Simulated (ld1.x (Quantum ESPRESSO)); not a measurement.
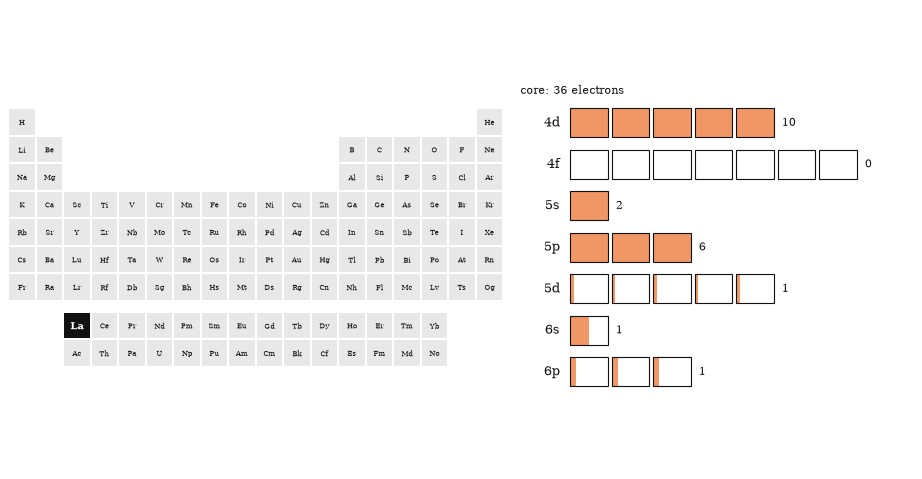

**Figure 1.** Left, the place of lanthanum in the periodic table; right, the valence shells of the reference configuration: a box for each of the 2l + 1 orbitals, shaded by the share of the shell that is filled, with the electron count at the right.

**Run report: La, pseudopotential generation (part 1 of 2)**

- system: lanthanum (La, Z = 57), core [Kr], reference valence 4d10 4f0 5s2 5p6 5d1 6s1 6p1, valence charge 21.
- method: PAW potential, PBE, scalar-relativistic, made with ld1.x (Quantum ESPRESSO) 7.5

## The input
```
 &input
   title='La', zed=57., rel=1, dft='PBE', iswitch=3,
   config='[Xe] 4f0 5d1 6s1 6p1',
   nld=4, rlderiv=3.05, eminld=-10.0, emaxld=5.0, deld=0.04
 /
 &inputp
   pseudotype=3, lpaw=.true., tm=.true., lloc=-2, rcloc=1.30,
   nlcc=.true., rcore=1.00,
   which_augfun='BESSEL', rmatch_augfun=0.75,
   file_pseudopw='La.UPF', file_wfcaegen='ae.wfc', file_wfcncgen='nc.wfc', file_beta='beta', file_chi='chi', file_wfcusgen='us.wfc'
 /
8
5S  1  0   2.00   0.00  2.00  2.30  0.0
6S  2  0   1.00   0.00  2.00  2.30  0.0
5P  2  1   6.00   0.00  2.35  2.80  0.0
6P  3  1   1.00   0.00  2.35  2.80  0.0
4D  3  2  10.00   0.00  1.00  1.15  0.0
5D  4  2   1.00   0.00  1.00  1.15  0.0
4F  4  3   0.00   0.00  0.95  1.25  0.0
4F  4  3   0.00   4.00  0.95  1.25  0.0
 &test
   configts(1)='4d10 4f0 5s2 5p6 5d1 6s1 6p1'
 /
```

## Input of the test run
```
 &input
   title='La', zed=57., rel=1, dft='PBE', iswitch=2,
   config='[Xe] 4f0 5d1 6s1 6p1'
 /
 &test
   file_pseudo='La.UPF', nconf=8,
   configts(1)='4d10 4f0 5s2 5p6 5d1 6s1 6p1',
   configts(2)='4d10 4f0 5s2 5p6 5d1 6s2 6p0',
   configts(3)='4d10 4f0 5s2 5p6 5d1 6s1 6p0',
   configts(4)='4d10 4f0 5s2 5p6 5d1 6s0 6p0',
   configts(5)='4d10 4f0 5s2 5p6 5d0 6s0 6p0',
   configts(6)='4d10 4f0 5s2 5p6 5d0 6s2 6p0',
   configts(7)='4d10 4f0 5s2 5p6 5d1 6s0 6p1',
   configts(8)='4d10 4f0 5s2 5p5 5d1 6s2 6p0'
 /
```

Launched with:
```bash
ld1.x < La.in > La.out
```

## Log
```
     Program LD1 v.7.5
     --------------------------- All-electron run ----------------------------

     La
     scalar relativistic calculation

     atomic number is 57.00
     dft =PBE   lsd =0 sic =0 latt =0  beta=0.20 tr2=1.0E-14
     Exchange-correlation= PBE
                           (   1   4   3   4   0   0   0)
     mesh =1253 r(mesh) = 100.17801 a.u. xmin = -7.00 dx = 0.01250
     1 Ry =  13.60569312 eV, c = 137.03599908

     n l     nl                  e(Ry)          e(Ha)          e(eV)
     1 0     1S 1( 2.00)     -2848.3452     -1424.1726    -38753.7105
     2 0     2S 1( 2.00)      -453.4960      -226.7480     -6170.1275
     2 1     2P 1( 6.00)      -406.4424      -203.2212     -5529.9311
     3 0     3S 1( 2.00)       -97.0627       -48.5313     -1320.6053
     3 1     3P 1( 6.00)       -82.0395       -41.0198     -1116.2048
     4 0     4S 1( 2.00)       -19.6669        -9.8334      -267.5812
     4 1     4P 1( 6.00)       -14.7820        -7.3910      -201.1197
     3 2     3D 1(10.00)       -60.4624       -30.2312      -822.6329
     5 0     5S 1( 2.00)        -2.9424        -1.4712       -40.0331
     5 1     5P 1( 6.00)        -1.7266        -0.8633       -23.4911
     4 2     4D 1(10.00)        -7.7150        -3.8575      -104.9678
     4 3     4F 1( 0.00)        -0.4004        -0.2002        -5.4473
     5 2     5D 1( 1.00)        -0.2911        -0.1455        -3.9603
     6 0     6S 1( 1.00)        -0.3147        -0.1574        -4.2819
     6 1     6P 1( 1.00)        -0.1364        -0.0682        -1.8559

     final scf error:  2.0E-15 reached in  24 iterations

     Etot =  -16986.403075 Ry,   -8493.201538 Ha, -231111.787503 eV

     Ekin =   17968.451257 Ry,    8984.225628 Ha,  244473.233695 eV
     Encl =  -41103.900190 Ry,  -20551.950095 Ha, -559247.052150 eV
     Eh   =    6555.155818 Ry,    3277.577909 Ha,   89187.438433 eV
     Exc  =    -406.109959 Ry,    -203.054980 Ha,   -5525.407481 eV

     normalization and overlap integrals

     s(1S/1S) =  1.000000  <r> =   0.0251  <r2> =    0.0009  r(max) =   0.0161
     s(2S/2S) =  1.000000  <r> =   0.1074  <r2> =    0.0136  r(max) =   0.0914
     s(2P/2P) =  1.000000  <r> =   0.0942  <r2> =    0.0108  r(max) =   0.0729
     s(3S/3S) =  1.000000  <r> =   0.2852  <r2> =    0.0929  r(max) =   0.2610
     s(3P/3P) =  1.000000  <r> =   0.2832  <r2> =    0.0930  r(max) =   0.2546
     s(4S/4S) =  1.000000  <r> =   0.6542  <r2> =    0.4826  r(max) =   0.6108
     s(4P/4P) =  1.000000  <r> =   0.6931  <r2> =    0.5459  r(max) =   0.6341
     s(3D/3D) =  1.000000  <r> =   0.2600  <r2> =    0.0797  r(max) =   0.2111
     s(5S/5S) =  1.000000  <r> =   1.5563  <r2> =    2.7188  r(max) =   1.4112
     s(5P/5P) =  1.000000  <r> =   1.7998  <r2> =    3.6666  r(max) =   1.5792
     s(4D/4D) =  1.000000  <r> =   0.7675  <r2> =    0.6830  r(max) =   0.6750
     s(4F/4F) =  1.000000  <r> =   1.1737  <r2> =    1.8409  r(max) =   0.7460
     s(5D/5D) =  1.000000  <r> =   2.9062  <r2> =   10.1188  r(max) =   2.1857
     s(6S/6S) =  1.000000  <r> =   4.3540  <r2> =   21.4133  r(max) =   3.7884
     s(6P/6P) =  1.000000  <r> =   5.7797  <r2> =   38.0162  r(max) =   4.9256

     ------------------------ End of All-electron run ------------------------

     --------------------- Generating PAW atomic setup --------------------

      Generating local potential from pseudized AE potential:
      Matching radius rcloc =   1.3000
      Enforcing V''(0)=0 (lloc=-2)

      Local pseudo, rcloc= 1.293 Estimated cut-off energy=    18.80 Ry

      Computing core charge for nlcc:

       r > 1.01 : true rho core
       r < 1.01 : rho core = a sin(br)/r    a=  10.67  b=   2.71

      Integrated core pseudo-charge :   4.95
      Wfc-us  5S rcutus= 2.298  Estimated cut-off energy=    10.26 Ry
      Wfc-us  6S rcutus= 2.298  Estimated cut-off energy=    20.16 Ry
      Wfc-us  5P rcutus= 2.807  Estimated cut-off energy=    10.88 Ry
      Wfc-us  6P rcutus= 2.807  Estimated cut-off energy=    20.04 Ry
      Wfc-us  4D rcutus= 1.141  Estimated cut-off energy=    92.57 Ry
      Wfc-us  5D rcutus= 1.141  Estimated cut-off energy=   159.45 Ry
      Wfc-us  4F rcutus= 1.261  Estimated cut-off energy=    98.19 Ry
      Wfc-us  4F rcutus= 1.261  Estimated cut-off energy=   163.25 Ry

     Required augmentation: BESSEL   radius:    0.750000
     Suggested rho cutoff for augmentation: 270.95 Ry

     Estimated PAW energy = -734.854215 Ryd

     The PAW screened D coefficients
    12.25758     4.79473     0.00000     0.00000     0.00000     0.00000
     0.00000     0.00000
     4.79473     1.89512     0.00000     0.00000     0.00000     0.00000
     0.00000     0.00000
     0.00000     0.00000     1.56077     1.40124     0.00000     0.00000
     0.00000     0.00000
     0.00000     0.00000     1.40124     0.81937     0.00000     0.00000
     0.00000     0.00000
     0.00000     0.00000     0.00000     0.00000    -9.35823    -2.64575
     0.00000     0.00000
     0.00000     0.00000     0.00000     0.00000    -2.64575    -1.83913
     0.00000     0.00000
     0.00000     0.00000     0.00000     0.00000     0.00000     0.00000
    -3.04362    -2.83694
     0.00000     0.00000     0.00000     0.00000     0.00000     0.00000
    -2.83694    -5.39411

     The PAW descreened D coefficients (US)
    -7.62390    -2.84923     0.00000     0.00000     0.00000     0.00000
     0.00000     0.00000
    -2.84923    -1.17650     0.00000     0.00000     0.00000     0.00000
     0.00000     0.00000
     0.00000     0.00000     2.33993    -3.04502     0.00000     0.00000
     0.00000     0.00000
     0.00000     0.00000    -3.04502    -2.58689     0.00000     0.00000
     0.00000     0.00000
     0.00000     0.00000     0.00000     0.00000    -5.29066    -3.49207
     0.00000     0.00000
     0.00000     0.00000     0.00000     0.00000    -3.49207    -2.84055
     0.00000     0.00000
     0.00000     0.00000     0.00000     0.00000     0.00000     0.00000
     1.91446    -0.82130
     0.00000     0.00000     0.00000     0.00000     0.00000     0.00000
    -0.82130    -5.59420

     ------------------- End of pseudopotential generation -------------------

     --------------------------- All-electron run ----------------------------

     La
     scalar relativistic calculation

     atomic number is 57.00
     dft = SLA  PW   PBX  PBC   lsd =0 sic =0 latt =0  beta=0.20 tr2=1.0E-14
     Exchange-correlation=  SLA  PW   PBX  PBC
                           (   1   4   3   4   0   0   0)
     mesh =1253 r(mesh) = 100.17801 a.u. xmin = -7.00 dx = 0.01250
     1 Ry =  13.60569312 eV, c = 137.03599908

     n l     nl                  e(Ry)          e(Ha)          e(eV)
     1 0     1S 1( 2.00)     -2848.3452     -1424.1726    -38753.7105
     2 0     2S 1( 2.00)      -453.4960      -226.7480     -6170.1275
     2 1     2P 1( 6.00)      -406.4424      -203.2212     -5529.9311
     3 0     3S 1( 2.00)       -97.0627       -48.5313     -1320.6053
     3 1     3P 1( 6.00)       -82.0395       -41.0198     -1116.2048
     4 0     4S 1( 2.00)       -19.6669        -9.8334      -267.5812
     4 1     4P 1( 6.00)       -14.7820        -7.3910      -201.1197
     3 2     3D 1(10.00)       -60.4624       -30.2312      -822.6329
     5 0     5S 1( 2.00)        -2.9424        -1.4712       -40.0331
     5 1     5P 1( 6.00)        -1.7266        -0.8633       -23.4911
     4 2     4D 1(10.00)        -7.7150        -3.8575      -104.9678
     4 3     4F 1( 0.00)        -0.4004        -0.2002        -5.4473
     5 2     5D 1( 1.00)        -0.2911        -0.1455        -3.9603
     6 0     6S 1( 1.00)        -0.3147        -0.1574        -4.2819
     6 1     6P 1( 1.00)        -0.1364        -0.0682        -1.8559

     final scf error:  2.0E-15 reached in  24 iterations

     Etot =  -16986.403075 Ry,   -8493.201538 Ha, -231111.787503 eV

     Ekin =   17968.451257 Ry,    8984.225628 Ha,  244473.233695 eV
     Encl =  -41103.900190 Ry,  -20551.950095 Ha, -559247.052150 eV
     Eh   =    6555.155818 Ry,    3277.577909 Ha,   89187.438433 eV
     Exc  =    -406.109959 Ry,    -203.054980 Ha,   -5525.407481 eV

     normalization and overlap integrals

     s(1S/1S) =  1.000000  <r> =   0.0251  <r2> =    0.0009  r(max) =   0.0161
     s(2S/2S) =  1.000000  <r> =   0.1074  <r2> =    0.0136  r(max) =   0.0914
     s(2P/2P) =  1.000000  <r> =   0.0942  <r2> =    0.0108  r(max) =   0.0729
     s(3S/3S) =  1.000000  <r> =   0.2852  <r2> =    0.0929  r(max) =   0.2610
     s(3P/3P) =  1.000000  <r> =   0.2832  <r2> =    0.0930  r(max) =   0.2546
     s(4S/4S) =  1.000000  <r> =   0.6542  <r2> =    0.4826  r(max) =   0.6108
     s(4P/4P) =  1.000000  <r> =   0.6931  <r2> =    0.5459  r(max) =   0.6341
     s(3D/3D) =  1.000000  <r> =   0.2600  <r2> =    0.0797  r(max) =   0.2111
     s(5S/5S) =  1.000000  <r> =   1.5563  <r2> =    2.7188  r(max) =   1.4112
     s(5P/5P) =  1.000000  <r> =   1.7998  <r2> =    3.6666  r(max) =   1.5792
     s(4D/4D) =  1.000000  <r> =   0.7675  <r2> =    0.6830  r(max) =   0.6750
     s(4F/4F) =  1.000000  <r> =   1.1737  <r2> =    1.8409  r(max) =   0.7460
     s(5D/5D) =  1.000000  <r> =   2.9062  <r2> =   10.1188  r(max) =   2.1857
     s(6S/6S) =  1.000000  <r> =   4.3540  <r2> =   21.4133  r(max) =   3.7884
     s(6P/6P) =  1.000000  <r> =   5.7797  <r2> =   38.0162  r(max) =   4.9256

     ------------------------ End of All-electron run ------------------------

     Computing logarithmic derivative in   3.04414
     Computing logarithmic derivative in   3.04414
     Computing the partial wave expansion
     R is outside the sphere for l=    0 j= 0.00
     R is outside the sphere for l=    0 j= 0.00
     R is outside the sphere for l=    1 j= 0.00
     R is outside the sphere for l=    1 j= 0.00
     R is outside the sphere for l=    2 j= 0.00
     R is outside the sphere for l=    2 j= 0.00
     R is outside the sphere for l=    3 j= 0.00
     R is outside the sphere for l=    3 j= 0.00

     ---------------------- Testing the pseudopotential ----------------------

     La
     scalar relativistic calculation

     atomic number is 57.00   valence charge is 21.00
     dft = SLA  PW   PBX  PBC   lsd =0 sic =0 latt =0  beta=0.20 tr2=1.0E-14
     mesh =1253 r(mesh) = 100.17801 xmin = -7.00 dx = 0.01250

     n l     nl             e AE (Ry)        e PS (Ry)    De AE-PS (Ry)
     3 2     4D   1(10.00)       -7.71499       -7.71502        0.00003
     4 3     4F   1( 0.00)       -0.40037       -0.40037       -0.00000
     1 0     5S   1( 2.00)       -2.94238       -2.94239        0.00001
     2 1     5P   1( 6.00)       -1.72656       -1.72658        0.00002
     4 2     5D   1( 1.00)       -0.29108       -0.29104       -0.00004
     2 0     6S   1( 1.00)       -0.31471       -0.31471        0.00000
     3 1     6P   1( 1.00)       -0.13640       -0.13640       -0.00000

     eps = 6.9E-15  iter = 13

     Etot =  -16986.403075 Ry,   -8493.201538 Ha, -231111.787503 eV
     Etotps =  -734.854224 Ry,    -367.427112 Ha,   -9998.201067 eV

     Ekin =     585.245745 Ry,     292.622873 Ha,    7962.674012 eV
     Encl =   -1200.967283 Ry,    -600.483641 Ha,  -16339.992303 eV
     Ehrt =     286.977180 Ry,     143.488590 Ha,    3904.523447 eV
     Ecxc =    -406.109867 Ry,    -203.054933 Ha,   -5525.406223 eV
     (Ecc =      -8.060724 Ry,      -4.030362 Ha,    -109.671734 eV)

     ---------------------- End of pseudopotential test ----------------------
```

## Output of the test run (extracts)
```
     ---------------------- Testing the pseudopotential ----------------------

     La
     scalar relativistic calculation

     atomic number is 57.00   valence charge is 21.00
     dft =SLA  PW   PBX  PBC   lsd =0 sic =0 latt =0  beta=0.20 tr2=1.0E-14
     mesh =1253 r(mesh) = 100.17801 xmin = -7.00 dx = 0.01250

     n l     nl             e AE (Ry)        e PS (Ry)    De AE-PS (Ry)
     3 2     4D   1(10.00)       -7.71499       -7.71502        0.00003
     4 3     4F   1( 0.00)       -0.40037       -0.40037       -0.00000
     1 0     5S   1( 2.00)       -2.94238       -2.94239        0.00001
     2 1     5P   1( 6.00)       -1.72656       -1.72658        0.00002
     4 2     5D   1( 1.00)       -0.29108       -0.29104       -0.00004
     2 0     6S   1( 1.00)       -0.31471       -0.31471        0.00000
     3 1     6P   1( 1.00)       -0.13640       -0.13640       -0.00000

     eps = 6.7E-15  iter = 13

     Etot =  -16986.403075 Ry,   -8493.201538 Ha, -231111.787503 eV
     Etotps =  -734.854224 Ry,    -367.427112 Ha,   -9998.201067 eV

     Ekin =     585.245745 Ry,     292.622873 Ha,    7962.674013 eV
     Encl =   -1200.967283 Ry,    -600.483642 Ha,  -16339.992304 eV
     Ehrt =     286.977180 Ry,     143.488590 Ha,    3904.523447 eV
     Ecxc =    -406.109867 Ry,    -203.054933 Ha,   -5525.406223 eV
     (Ecc =      -8.060724 Ry,      -4.030362 Ha,    -109.671734 eV)

     ---------------------- End of pseudopotential test ----------------------
```

(Continued in part 2.) Outcome of the run: generated, but the overlap operator is not positive, so unusable.

Timing: the calculation behind this needed 1.5 s of wall time on one thread (processor not recorded).
